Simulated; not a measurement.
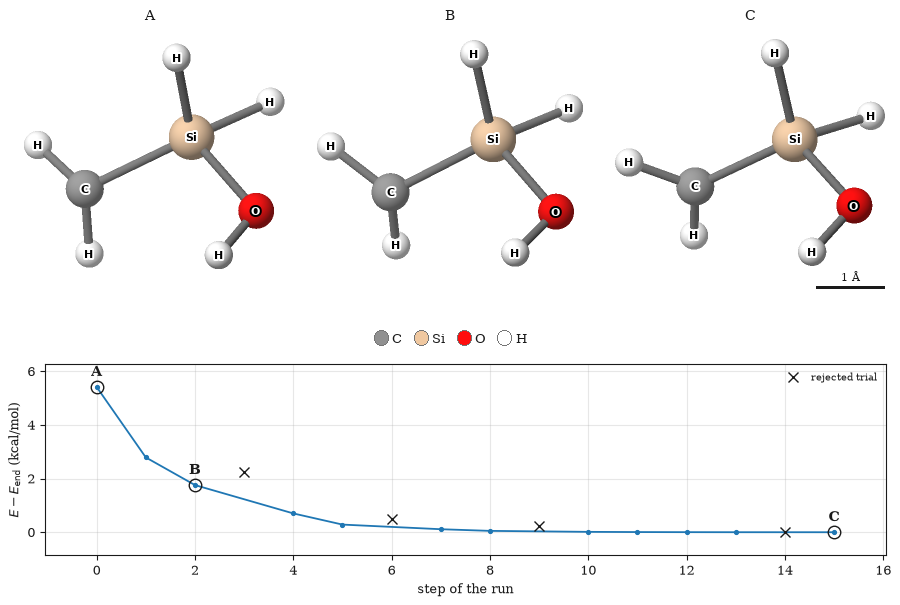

Frames of a relaxation of CH$_{5}$OSi (charge −1), marked on the history of the run. The picture is a ball-and-stick view, seen at a tilt.

All numbers below come from an electronic-structure code, RKS PBE0-D4/def2-TZVPD. (force threshold 0.005 eV/Å; at most 200 steps)

### Describe the path.

The energy falls by 5.41 kcal/mol in 11 accepted moves (15 points after the start). The largest force component goes from 0.6 to 0.0048 eV/Å. The line search rejected the trial steps at points 3, 6, 9, 14 of the run, counted from 0. The largest move after the best rigid fit is that of an H atom, 0.71 Å. By element the largest moves are H 0.71 Å, C 0.28 Å, O 0.25 Å, Si 0.06 Å. Among the contacts that change: C–Si 1.802 → 1.758 Å, C–H 1.103 → 1.088 Å, O–Si 1.698 → 1.710 Å, H–O 0.953 → 0.963 Å. Bond angles that change, for instance: C–Si–H 134.4° → 118.5°, Si–C–H 115.1° → 123.9°, H–C–H 107.5° → 114.8°. Cost: 26 s on 2 threads of Intel Xeon 6975P-C, on a shared host. From step 0 to 2: H atoms move most (0.34 Å), energy −3.66 kcal/mol. From step 2 to 15: an H atom moves most (0.39 Å), energy −1.76 kcal/mol.

```tsv
step	E − E(0), kcal/mol	largest force component, eV/Å	note
0	0.00	0.5998	
1	-2.63	0.8939	
2	-3.66	0.9421	
3	-3.16	1.2282	rejected
4	-4.71	0.6535	
5	-5.13	0.2290	
6	-4.91	0.4164	rejected
7	-5.30	0.1069	
8	-5.36	0.0535	
9	-5.18	0.2200	rejected
10	-5.40	0.0226	
11	-5.41	0.0752	
12	-5.41	0.0306	
13	-5.41	0.0185	
14	-5.41	0.0235	rejected
15	-5.41	0.0048
```
